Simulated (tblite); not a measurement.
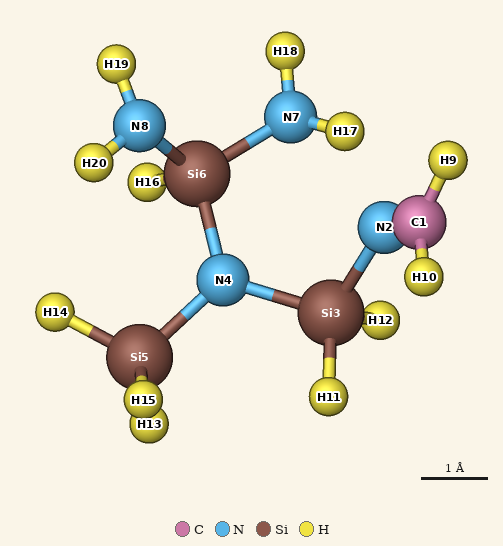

**Figure 1.** The structure (ball-and-stick view, seen at a tilt; atoms are numbered from 1 in the order of the input). Bond lengths as drawn: C–H 1.09 Å, C–N 1.25 Å, H–N 1.01 Å, H–Si 1.46 to 1.47 Å and N–Si 1.72 to 1.75 Å.

**Run report: CH$_{12}$N$_{4}$Si$_{3}$, frequency calculation**

- system: CH$_{12}$N$_{4}$Si$_{3}$
- method: GFN2-xTB harmonic vibrations, gas phase (tblite 0.8.0)

It belongs to a series of runs on one base structure; here: H on Si replaced by N=CH2.

**Input**
```
{"job": {"kind": "ir", "xc": "GFN2-xTB", "basis": "xTB"}, "charge": 0, "multiplicity": 1}
C      2.314131     2.059096    -0.496410
N      1.593979     1.115379    -0.873952
Si     1.538073    -0.556744    -0.419193
N     -0.014715    -0.838090     0.297654
Si    -0.139206    -1.932427     1.632562
Si    -1.482834    -0.196227    -0.410827
N     -1.162915     0.523001    -1.936983
N     -2.093271     0.926249     0.759630
H      2.154505     3.052505    -0.912433
H      3.124197     1.976679     0.234946
H      2.550970    -0.971792     0.556991
H      1.698579    -1.249055    -1.698985
H      0.217391    -3.290327     1.208074
H     -1.520091    -1.912748     2.118836
H      0.756816    -1.494922     2.708402
H     -2.375243    -1.327555    -0.707726
H     -0.257660     0.957671    -2.033007
H     -1.873413     1.125156    -2.317594
H     -2.961847     1.395651     0.559148
H     -2.072596     0.649179     1.727831
```

The first line tells a small driver script what to run in tblite; the rest is the geometry in Å.

Hardware: 1 CPU thread, shared host.

Run as:
```bash
OMP_NUM_THREADS=1 python <driver script> task.json out
```

**The program's output**
```
mode    cm-1     km/mol
  1       5.4      0.22
  2      32.3      1.20
  3      41.9      3.10
  4      68.9      2.07
  5     132.8      3.72
  6     149.5      4.08
  7     158.2     11.04
  8     188.4     12.63
  9     197.2      2.88
 10     209.9     15.62
 11     229.7      9.17
 12     251.1      5.62
 13     261.4     14.50
 14     302.3     15.78
 15     443.3      6.40
 16     498.8      1.13
 17     533.7     30.67
 18     543.7    103.71
 19     574.8     33.43
 20     579.3     49.91
 21     601.0    304.17
 22     605.9     95.39
 23     671.9    139.96
 24     713.0     78.78
 25     728.6     98.40
 26     767.7    255.36
 27     777.1    145.34
 28     783.7    136.74
 29     788.5    127.28
 30     791.1    245.72
 31     819.4    476.80
 32     829.6    177.95
 33     874.5     74.68
 34     936.8    137.20
 35     987.6    600.22
 36    1003.0      9.21
 37    1009.7    695.66
 38    1148.9     24.63
 39    1455.8      0.01
 40    1512.0     66.56
 41    1518.6     58.36
 42    1772.1    147.28
 43    2178.6    212.21
 44    2199.0    138.25
 45    2209.4    472.34
 46    2220.1    672.73
 47    2238.4    285.54
 48    2254.4    310.89
 49    2862.0    106.46
 50    2955.3     63.94
 51    3448.5     28.81
 52    3470.0      0.59
 53    3507.0      3.70
 54    3511.9      2.92
```

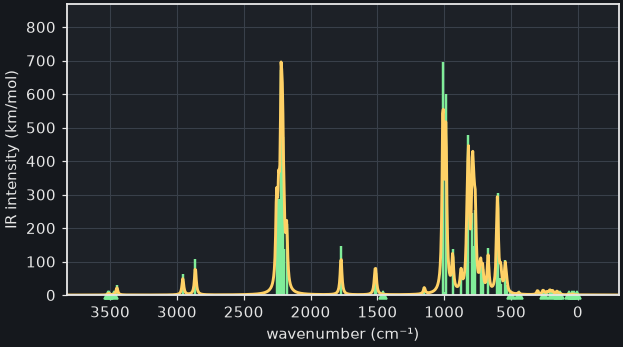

**Figure 2.** Harmonic infrared spectrum, unscaled: sticks (degenerate modes added up, dark ones marked on the axis) with a Lorentzian envelope of 16 cm⁻¹ full width, scaled to the tallest stick. 54 modes from 5 to 3512 cm⁻¹, none imaginary. The strongest line is at 1010 cm⁻¹ (696 km/mol).

**Summary**

```csv
quantity,value
outcome,converged
total energy,−686.3681 eV
zero-point energy,85.1360 kcal/mol
wall time,1.1 s
peak memory,0.18 GiB
```

Hardware: one thread of Arm Neoverse V1. The machine was shared with other jobs.
